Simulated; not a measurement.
The compound is AcCl₂ (space group I4/mmm, No. 139), taken as the geometry relaxed at fixed volume with DFT PBEsol, scalar-relativistic, plane waves, PAW; the starting structure was generated, so it need not be a known form of this composition.

```cif
data_structure
_symmetry_space_group_name_H-M 'I4/mmm'
_symmetry_Int_Tables_number 139
_cell_length_a 3.7059
_cell_length_b 3.7059
_cell_length_c 11.3064
_cell_angle_alpha 90.000
_cell_angle_beta 90.000
_cell_angle_gamma 90.000
_cell_volume 155.28
loop_
_atom_site_label
_atom_site_type_symbol
_atom_site_symmetry_multiplicity
_atom_site_Wyckoff_symbol
_atom_site_fract_x
_atom_site_fract_y
_atom_site_fract_z
_atom_site_occupancy
Ac1 Ac 2 a 0.00000 0.00000 0.00000 1
Cl1 Cl 4 e 0.00000 0.00000 0.35828 1
```

Describe how the polyhedra about Ac are linked (bonds: Ac–Cl below 3.5 Å).

Ac: AcCl8 cube, sharing edges with four neighbours and faces with four neighbours.

They form layers of edge- and face-sharing cubes parallel to (001).

Centre to centre across a shared edge: 5.24 Å; across a shared face: 3.71 Å.

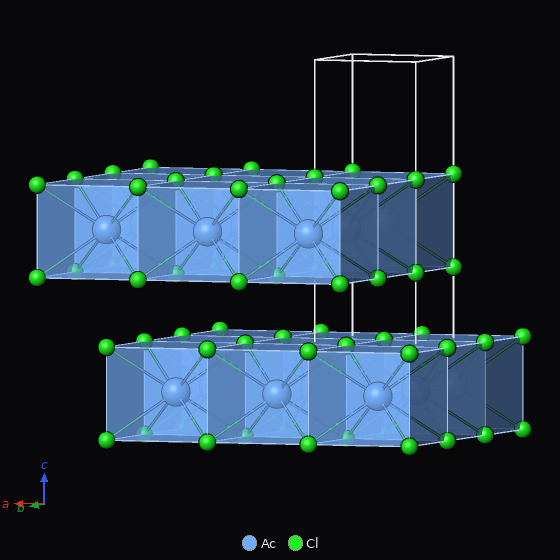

Polyhedra are drawn about Ac (bonds: Ac–Cl below 3.5 Å); other atoms are plain spheres.

The PBEsol fixed-volume relaxation behind this (3 atoms in its input) took 66 s of wall time on 4 threads (processor not recorded). The program was a development build.
